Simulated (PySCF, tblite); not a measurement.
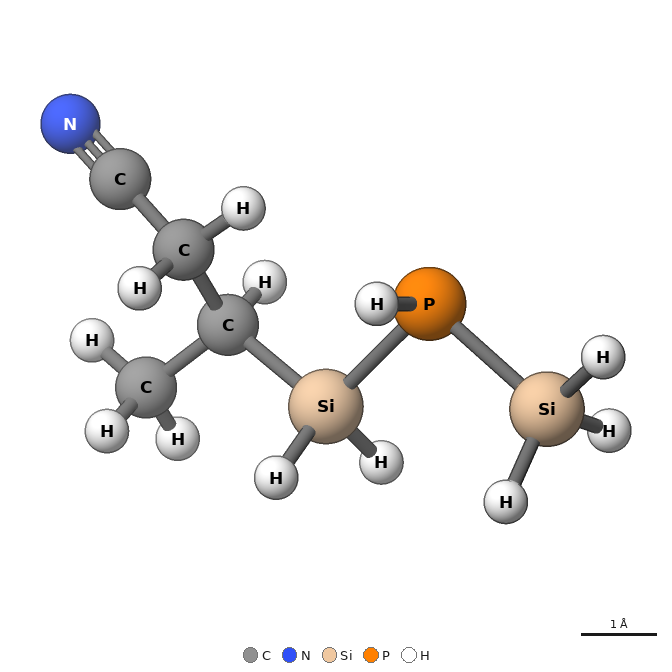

A ball-and-stick model of a molecule.

Computed geometry: GFN2-xTB optimisation. A GFN2-xTB frequency run at this geometry shows a minimum.

Question: Count the atoms of each element.

Answer: C4H12NPSi2, 20 atoms: 4 carbon, 12 hydrogen, 1 nitrogen, 1 phosphorus and 2 silicon.

Question: Write the SMILES.

Answer: C[C@@H](CC#N)[SiH2]P[SiH3]

Question: How many bonds of each kind are drawn?

Answer: 6 C–H, 5 Si–H, 3 C–C, 2 P–Si, 1 C–N, 1 C–Si, 1 P–H.

Question: Name functional groups in it.

Answer: Among them: nitrile, Si–H bond.

More results for the same structure follow; atom numbers are the same in all pictures, views and colours differ.

### Shape

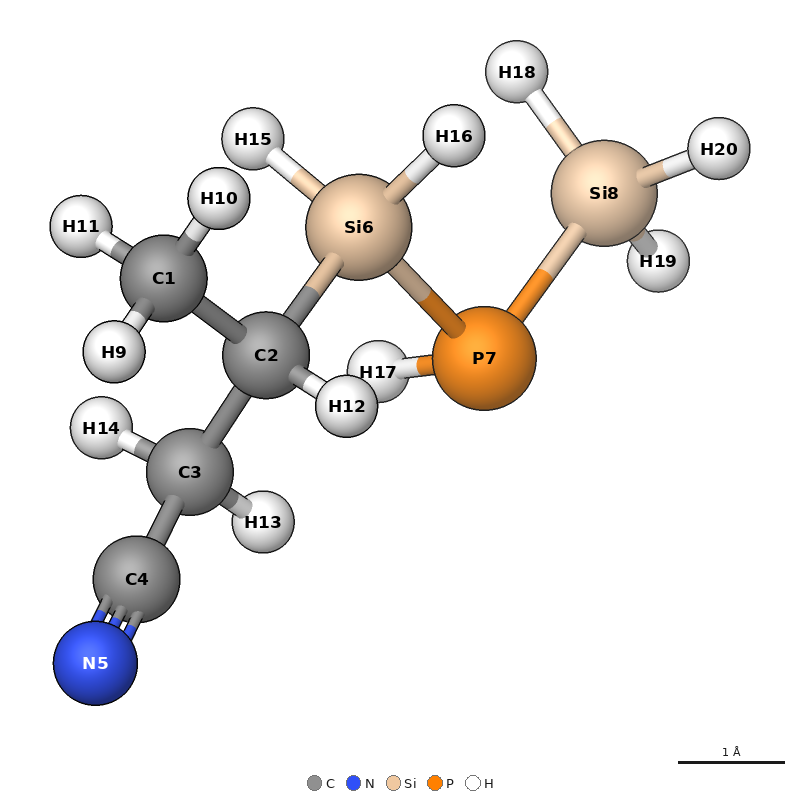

Atoms carry their numbers in the input. A GFN2-xTB frequency run at this geometry shows a minimum.

List the bonds and their lengths. Leave out bonds to hydrogen.

| bond | length (Å) | order |
| --- | --- | --- |
| C1–C2 | 1.524 | single |
| C2–C3 | 1.536 | single |
| C2–Si6 | 1.915 | single |
| C3–C4 | 1.439 | single |
| C4–N5 | 1.144 | triple |
| Si6–P7 | 2.235 | single |
| P7–Si8 | 2.231 | single |

### Electronic properties

A GFN2-xTB frequency run at this geometry shows a minimum. Level of theory: PBE0/pcSseg-1, gas phase (PySCF 2.14.0).

Question: Give the LUMO energy (Kohn–Sham orbital) at this level.

Answer: −0.14 eV.

Question: Give the HOMO energy (Kohn–Sham orbital) at this level.

Answer: −7.58 eV.

Question: Estimate the dipole moment.

Answer: 4.46 D.

### NMR shielding

The questions are on isotropic NMR shieldings of the C atoms. A GFN2-xTB frequency run at this geometry shows a minimum. Level of theory: GIAO PBE0/pcSseg-1 NMR shielding, non-relativistic, gas phase (PySCF 2.14.0).

Question: Which C atom is the most shielded (lowest chemical shift)?

Answer: C1 (168.8 ppm).

Question: Which C atom is the least shielded (highest chemical shift)?

Answer: C4 (62.9 ppm).

Question: How wide is the range of C shifts?

Answer: 105.9 ppm.

Give the isotropic NMR shieldings of the C atoms atom by atom.

```
atom  σ (ppm)
  C1    168.8
  C2    164.4
  C3    165.8
  C4     62.9
```

### Quadrupole coupling

A GFN2-xTB frequency run at this geometry shows a minimum. Electric field gradients from the ground-state density, PBE0/pcSseg-1 (PySCF 2.14.0), non-relativistic apart from any core potentials.

Give the largest field-gradient component, the quadrupole coupling constant and the asymmetry for 14N at N5 (Q = 20.44 mb).

```
atom  V_zz (a.u.)  e²qQ/h (MHz)     η
  N5       −0.963         −4.62  0.03
```

The geometry is semi-empirical. Around P, Si such bond lengths and angles can be off by a tenth of an ångström or more and by several degrees, and values that hang on the shape move with them.

Wall times with 20 atoms in the input: PBE0/pcSseg-1 NMR shielding in PySCF, 97 s, on one thread of Arm Neoverse N1. The hosts were shared with other jobs, which can slow a run.
